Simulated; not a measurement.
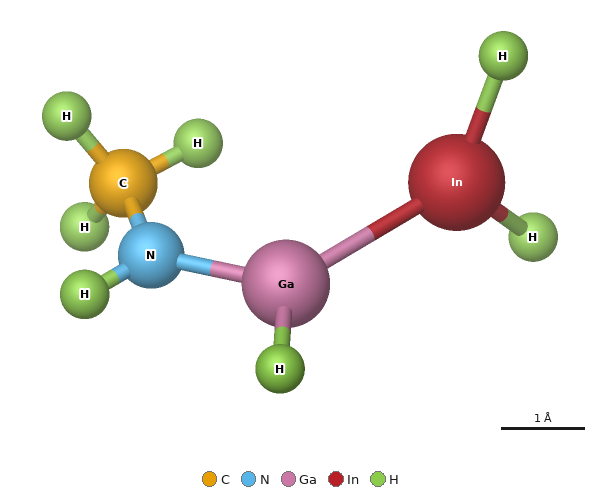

**Figure 1.** The input geometry (ball-and-stick view, seen at a tilt). Sticks mark near contacts. Bond lengths as drawn: C–H 1.10 to 1.11 Å, C–N 1.44 Å, Ga–H 1.58 Å, Ga–In 2.62 Å, Ga–N 1.82 Å, H–In 1.74 Å and H–N 1.02 Å.

**Nudged elastic band of CH$_{7}$GaInN**

CH$_{7}$GaInN, computed with RKS PBE0-D4/def2-SVP.

It belongs to a series of runs on one base structure; here: band between the two ends.

Input
```yaml
crystal:
  periodic: [false, false, false]
  atoms:
    - { symbol: C, position_ang: [-0.873929, 1.528425, -0.090448] }
    - { symbol: "N", position_ang: [0.123864, 1.072123, 0.839072] }
    - { symbol: Ga, position_ang: [1.003436, -0.525929, 0.890375] }
    - { symbol: In, position_ang: [0.420566, -2.292893, -0.954596] }
    - { symbol: H, position_ang: [-0.560411, 2.426221, -0.656505] }
    - { symbol: H, position_ang: [-1.838583, 1.769935, 0.395125] }
    - { symbol: H, position_ang: [-1.085721, 0.744013, -0.836915] }
    - { symbol: H, position_ang: [0.346396, 1.761021, 1.551399] }
    - { symbol: H, position_ang: [2.027738, -0.619849, 2.08445] }
    - { symbol: H, position_ang: [1.283487, -2.388518, -2.467486] }
    - { symbol: H, position_ang: [-0.846833, -3.474559, -0.75448] }
basis:
  gaussian: { orbitals: def2-SVP }
hamiltonian:
  xc: pbe0
  dispersion: d4
neb:
  order_check: false
  images: 5
  f_tol: 0.05
  max_iterations: 52
  initial_path: idpp
  final_atoms:
    - { symbol: C, position_ang: [-0.60262033, 2.06356464, 0.58321175] }
    - { symbol: "N", position_ang: [-0.49781418, 0.76487648, -0.03344047] }
    - { symbol: Ga, position_ang: [0.68586386, -0.56528004, 0.36340218] }
    - { symbol: In, position_ang: [0.61390027, -2.79739527, -1.00699903] }
    - { symbol: H, position_ang: [-1.58489991, 2.23062487, 1.06425426] }
    - { symbol: H, position_ang: [-0.44542969, 2.89129172, -0.13373943] }
    - { symbol: H, position_ang: [0.16178617, 2.16809947, 1.36836842] }
    - { symbol: H, position_ang: [-1.18379317, 0.62222642, -0.76705151] }
    - { symbol: H, position_ang: [1.65620954, -0.17468085, 1.54430638] }
    - { symbol: H, position_ang: [1.74672334, -3.1442012, -2.28660959] }
    - { symbol: H, position_ang: [-0.54991589, -4.05913624, -0.69571196] }
```

Run on 2 threads of Arm Neoverse V2, 24 GiB of memory available, shared host.

Command:
```bash
dft run input.yaml --threads 2 --pin off --max-ram 3072MiB --backend cpu --events-out ev --progress --plain --runs-dir out
```

Output
```
Engine: dft, aarch64-unknown-linux-gnu
Functional definition: PBE0
  parameter a = 0.25
  parameter kappa = 0.804
  parameter beta = 0.06672455060314922
  exchange = (1 - a)*pbe_x(kappa = kappa, mu = beta*pi^2/3) + a*exact_x
  correlation = pbe_c(beta = beta)
1412 factors; integrals over basis functions are off by at most 3.2e-4 eV
mean field evaluation 1: about -60166.9303 eV, gradient 5.6e1 eV
mean field evaluation 2: about -60137.6645 eV, gradient 1.1e2 eV
mean field evaluation 4: about -60173.8634 eV, gradient 6.5e0 eV
mean field evaluation 8: about -60173.9644 eV, gradient 1.1e-1 eV
mean field evaluation 16: about -60173.9644 eV, gradient 6.5e-5 eV
mean field -60173.96438621 eV, -2211.3524038151 hartree, gradient 6.5e-5 eV, S^2 0.000000; 0 other end points of the search recorded, 0 dependent functions left out
the calculation of the forces begins
reference -60173.96442643 eV, -2211.3524052934 hartree; 36, 36 occupied and 85, 85 virtual orbitals, 1412 factors
1412 factors; integrals over basis functions are off by at most 8.6e-4 eV
mean field evaluation 32: about -60173.9529 eV, gradient 9.0e-5 eV
mean field -60173.95292615 eV, -2211.3519826659 hartree, gradient 1.4e-5 eV, S^2 0.000000; 0 other end points of the search recorded, 0 dependent functions left out
[... from here on the field's lines of each further geometry are left out, up to the last ...]
NEB iter   1: max|band force component| = 7.557e-1 eV/Å  barrier→ = 0.8073 eV  barrier← = 0.7864 eV  Δτ_max = 0.1973 Å  (193 SCF iters)
NEB iter   2: max|band force component| = 5.336e-1 eV/Å  barrier→ = 0.7438 eV  barrier← = 0.7228 eV  Δτ_max = 0.1775 Å  (151 SCF iters)
NEB iter   3: max|band force component| = 2.489e-1 eV/Å  barrier→ = 0.7186 eV  barrier← = 0.6977 eV  CI = image 3  Δτ_max = 0.1129 Å  (146 SCF iters)
NEB iter   4: max|band force component| = 1.490e-1 eV/Å  barrier→ = 0.7129 eV  barrier← = 0.6920 eV  CI = image 3  Δτ_max = 0.0988 Å  (145 SCF iters)
NEB iter   5: max|band force component| = 2.126e-1 eV/Å  barrier→ = 0.7079 eV  barrier← = 0.6870 eV  CI = image 3  Δτ_max = 0.0495 Å  (139 SCF iters)
NEB iter   6: max|band force component| = 1.087e-1 eV/Å  barrier→ = 0.7050 eV  barrier← = 0.6841 eV  CI = image 3  Δτ_max = 0.0980 Å  (136 SCF iters)
NEB iter   7: max|band force component| = 7.386e-2 eV/Å  barrier→ = 0.7024 eV  barrier← = 0.6815 eV  CI = image 3  Δτ_max = 0.0986 Å  (134 SCF iters)
NEB iter   8: max|band force component| = 1.113e-1 eV/Å  barrier→ = 0.6977 eV  barrier← = 0.6768 eV  CI = image 3  Δτ_max = 0.0495 Å  (136 SCF iters)
NEB iter   9: max|band force component| = 1.428e-1 eV/Å  barrier→ = 0.6931 eV  barrier← = 0.6722 eV  CI = image 3  Δτ_max = 0.0494 Å  (132 SCF iters)
NEB iter  10: max|band force component| = 1.601e-1 eV/Å  barrier→ = 0.6882 eV  barrier← = 0.6673 eV  CI = image 3  Δτ_max = 0.0495 Å  (132 SCF iters)
NEB iter  11: max|band force component| = 1.584e-1 eV/Å  barrier→ = 0.6830 eV  barrier← = 0.6621 eV  CI = image 3  Δτ_max = 0.0982 Å  (132 SCF iters)
NEB iter  12: max|band force component| = 1.409e-1 eV/Å  barrier→ = 0.6742 eV  barrier← = 0.6533 eV  CI = image 3  Δτ_max = 0.0976 Å  (140 SCF iters)
NEB iter  13: max|band force component| = 9.093e-2 eV/Å  barrier→ = 0.6688 eV  barrier← = 0.6479 eV  CI = image 3  Δτ_max = 0.0988 Å  (137 SCF iters)
NEB iter  14: max|band force component| = 7.886e-2 eV/Å  barrier→ = 0.6663 eV  barrier← = 0.6454 eV  CI = image 3  Δτ_max = 0.0987 Å  (133 SCF iters)
NEB iter  15: max|band force component| = 1.117e-1 eV/Å  barrier→ = 0.6652 eV  barrier← = 0.6443 eV  CI = image 3  Δτ_max = 0.0493 Å  (135 SCF iters)
NEB iter  16: max|band force component| = 9.381e-2 eV/Å  barrier→ = 0.6649 eV  barrier← = 0.6440 eV  CI = image 3  Δτ_max = 0.0493 Å  (127 SCF iters)
NEB iter  17: max|band force component| = 6.747e-2 eV/Å  barrier→ = 0.6646 eV  barrier← = 0.6437 eV  CI = image 3  Δτ_max = 0.0493 Å  (126 SCF iters)
the calculation of the forces begins
reference -60173.85075958 eV, -2211.3482281137 hartree; 36, 36 occupied and 85, 85 virtual orbitals, 1412 factors
1412 factors; integrals over basis functions are off by at most 5.7e-4 eV
mean field -60173.30615040 eV, -2211.3282140954 hartree, gradient 2.1e-5 eV, S^2 0.000000; 1 other end points of the search recorded, 0 dependent functions left out
the calculation of the forces begins
reference -60173.30619106 eV, -2211.3282155895 hartree; 36, 36 occupied and 85, 85 virtual orbitals, 1412 factors
NEB iter  18: max|band force component| = 4.602e-2 eV/Å  barrier→ = 0.6645 eV  barrier← = 0.6436 eV  CI = image 3  Δτ_max = 0.0000 Å  (266 SCF iters)
```

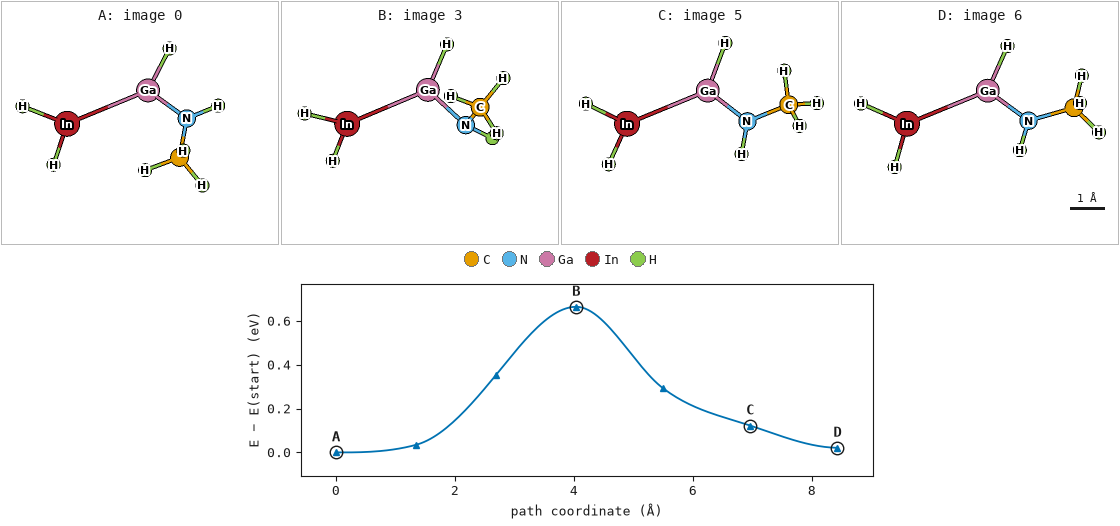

**Figure 2.** Images of the last band (counted from 0; ball-and-stick, seen at a tilt) above the energy along the path; the line is a cubic interpolation that uses the forces. The highest image is number 3, 0.665 eV above the start and 0.644 eV above the end (the climbing image); the end lies 0.021 eV above the start. The path is 8.43 Å long. The band converged in 18 iterations.

```
Total energy: -60173.49620491 eV, -2211.3351984699 hartree
Atom 0 at    -0.305914     1.941113    -0.355425 Å, force    -0.007298    -0.009470     0.008650 eV/Å
Atom 1 at    -0.498317     0.829537     0.554225 Å, force     0.012418    -0.001848     0.000253 eV/Å
Atom 2 at     0.823224    -0.507997     0.628624 Å, force    -0.014638     0.007488    -0.003204 eV/Å
Atom 3 at    -0.007557    -2.815008    -0.299036 Å, force    -0.001092     0.000352     0.000088 eV/Å
Atom 4 at     0.518291     2.639869    -0.096076 Å, force     0.001987     0.003133     0.001327 eV/Å
Atom 5 at    -1.225671     2.546323    -0.445194 Å, force    -0.000670     0.002436    -0.001991 eV/Å
Atom 6 at    -0.093832     1.570250    -1.373805 Å, force     0.000414    -0.000673    -0.000415 eV/Å
Atom 7 at    -0.785606     1.166041     1.471740 Å, force     0.003296     0.000126    -0.005853 eV/Å
Atom 8 at     2.263697    -0.124004     1.190711 Å, force     0.003095    -0.000918     0.000634 eV/Å
Atom 9 at     0.061205    -3.223531    -1.992966 Å, force     0.002735    -0.000637    -0.000446 eV/Å
Atom 10 at    -0.749510    -4.022604     0.717193 Å, force    -0.000246     0.000010     0.000956 eV/Å
Dipole moment:     0.080145     0.186300     0.131491 e Å
this run last wrote the band of iteration 18 to [file]
```

The last band as extended XYZ (Å, eV, eV/Å)
```
11
Properties=species:S:1:pos:R:3:forces:R:3 image=0 energy=-60174.16069
C    -0.8739    1.5284   -0.0904   -0.0067  -0.0036  -0.0047
N     0.1239    1.0721    0.8391    0.0056   0.0056   0.0093
Ga    1.0034   -0.5259    0.8904   -0.0018  -0.0003   0.0003
In    0.4206   -2.2929   -0.9546   -0.0003  -0.0007  -0.0010
H    -0.5604    2.4262   -0.6565    0.0003  -0.0029   0.0036
H    -1.8386    1.7699    0.3951    0.0050  -0.0015  -0.0018
H    -1.0857    0.7440   -0.8369    0.0016   0.0055   0.0031
H     0.3464    1.7610    1.5514   -0.0034  -0.0022  -0.0076
H     2.0277   -0.6198    2.0844   -0.0008   0.0000  -0.0020
H     1.2835   -2.3885   -2.4675   -0.0025  -0.0014   0.0025
H    -0.8468   -3.4746   -0.7545    0.0031   0.0013  -0.0019
11
Properties=species:S:1:pos:R:3:forces:R:3 image=1 energy=-60174.12628
C    -0.6994    1.7214   -0.2580   -0.0060  -0.0102  -0.0048
N     0.0832    1.0969    0.7748    0.0246   0.0097  -0.0055
Ga    0.8589   -0.5517    0.8732   -0.0040   0.0015   0.0153
In    0.2902   -2.5045   -0.7819   -0.0015   0.0113  -0.0030
H    -0.2493    2.6715   -0.6015   -0.0152  -0.0059  -0.0297
H    -1.7362    1.9513    0.0540   -0.0027  -0.0190   0.0155
H    -0.7649    1.0671   -1.1420   -0.0168  -0.0293   0.0088
H     0.2493    1.7141    1.5639    0.0404   0.0274  -0.0074
H     1.8011   -0.6599    2.1341   -0.0170  -0.0150   0.0301
H     0.5773   -2.5454   -2.4987    0.0110   0.0247  -0.0016
H    -0.4102   -3.9608   -0.1180   -0.0127   0.0048  -0.0178
11
Properties=species:S:1:pos:R:3:forces:R:3 image=2 energy=-60173.80694
C    -0.5347    1.8899   -0.3437   -0.0315  -0.0153  -0.0206
N    -0.2175    0.9723    0.7207    0.0839   0.0568   0.0369
Ga    0.8463   -0.5306    0.6953   -0.0003  -0.0125   0.0209
In    0.1721   -2.7033   -0.6027    0.0057   0.0238  -0.0464
H     0.1488    2.7617   -0.3493   -0.0571   0.0286  -0.1012
H    -1.5632    2.2908   -0.2861   -0.0546  -0.0527   0.0097
H    -0.4258    1.4070   -1.3277   -0.0637  -0.0596  -0.0085
H    -0.2302    1.4423    1.6206    0.1665   0.1055   0.0251
H     2.0041   -0.4702    1.7733   -0.0696  -0.1138   0.1587
H     0.2862   -3.0753   -2.2952    0.0145   0.0102  -0.0404
H    -0.4861   -3.9846    0.3948    0.0062   0.0290  -0.0343
11
Properties=species:S:1:pos:R:3:forces:R:3 image=3 energy=-60173.49616
C    -0.3059    1.9411   -0.3554   -0.0073  -0.0095   0.0086
N    -0.4983    0.8295    0.5542    0.0124  -0.0018   0.0003
Ga    0.8232   -0.5080    0.6286   -0.0146   0.0075  -0.0032
In   -0.0076   -2.8150   -0.2990   -0.0011   0.0004   0.0001
H     0.5183    2.6399   -0.0961    0.0020   0.0031   0.0013
H    -1.2257    2.5463   -0.4452   -0.0007   0.0024  -0.0020
H    -0.0938    1.5702   -1.3738    0.0004  -0.0007  -0.0004
H    -0.7856    1.1660    1.4717    0.0033   0.0001  -0.0059
H     2.2637   -0.1240    1.1907    0.0031  -0.0009   0.0006
H     0.0612   -3.2235   -1.9930    0.0027  -0.0006  -0.0004
H    -0.7495   -4.0226    0.7172   -0.0002   0.0000   0.0010
11
Properties=species:S:1:pos:R:3:forces:R:3 image=4 energy=-60173.86710
C    -0.1273    2.0878   -0.2930    0.0205  -0.0137   0.0465
N    -0.3454    0.8549    0.4332    0.0284   0.0224  -0.0525
Ga    0.8346   -0.5432    0.5820    0.0098  -0.0114  -0.0149
In   -0.1533   -2.9034    0.0365   -0.0016  -0.0164   0.0472
H     0.7150    2.6717    0.1155    0.0273   0.0248   0.0336
H    -1.0216    2.7287   -0.2606    0.0199   0.0648   0.0922
H     0.0872    1.9213   -1.3657    0.0052   0.0543   0.0056
H    -1.3177    0.7042    0.6645   -0.1228  -0.1186  -0.1617
H     2.3454   -0.1051    0.6902    0.0201   0.0153  -0.0838
H    -0.0355   -3.3694   -1.6497    0.0127  -0.0063   0.0430
H    -0.9813   -4.0474    1.0470   -0.0194  -0.0153   0.0448
11
Properties=species:S:1:pos:R:3:forces:R:3 image=5 energy=-60174.03811
C    -0.0378    2.1976   -0.1950   -0.0099  -0.0003   0.0296
N    -0.3708    0.8265    0.1248    0.0135   0.0044  -0.0336
Ga    0.7733   -0.5916    0.2551   -0.0065  -0.0038  -0.0298
In   -0.2482   -2.9977    0.1594   -0.0015  -0.0063   0.0025
H     0.3824    2.7630    0.6576   -0.0242   0.0139   0.0376
H    -0.9255    2.7507   -0.5423   -0.0037  -0.0005  -0.0057
H     0.6998    2.2507   -1.0115    0.0440   0.0239   0.0226
H    -1.3585    0.6867    0.2996   -0.0067  -0.0058  -0.0246
H     2.2941   -0.1757    0.1960   -0.0053  -0.0055  -0.0353
H    -0.2786   -3.7797   -1.4035   -0.0028  -0.0283   0.0106
H    -0.9301   -3.9306    1.4597    0.0030   0.0084   0.0261
11
Properties=species:S:1:pos:R:3:forces:R:3 image=6 energy=-60174.13978
C    -0.1437    1.9173    1.1246    0.0084  -0.0056   0.0090
N    -0.3567    0.8093    0.2275   -0.0097  -0.0004  -0.0071
Ga    0.6222   -0.7247    0.0987   -0.0016  -0.0032   0.0021
In   -0.0341   -2.5183   -1.6950   -0.0021  -0.0063   0.0024
H    -1.0021    2.0912    1.8008   -0.0041   0.0006  -0.0034
H     0.0499    2.8675    0.5922    0.0009   0.0042  -0.0005
H     0.7324    1.7206    1.7613    0.0047   0.0031   0.0054
H    -1.1556    0.9461   -0.3825   -0.0018   0.0022  -0.0049
H     1.8059   -0.7723    1.1404    0.0021   0.0019  -0.0016
H     0.8242   -2.6877   -3.2035    0.0004   0.0024  -0.0021
H    -1.3424   -3.6491   -1.4645    0.0028   0.0012   0.0007
```

Results in brief

- outcome: converged
- highest image above the start: 0.664 eV
- highest image above the end: 0.644 eV
- wall time: 5.5 min (CPU time 11 min)
- peak memory: 0.34 GiB

Remarks

Whether the highest image is a saddle point, and of what order, was not checked.
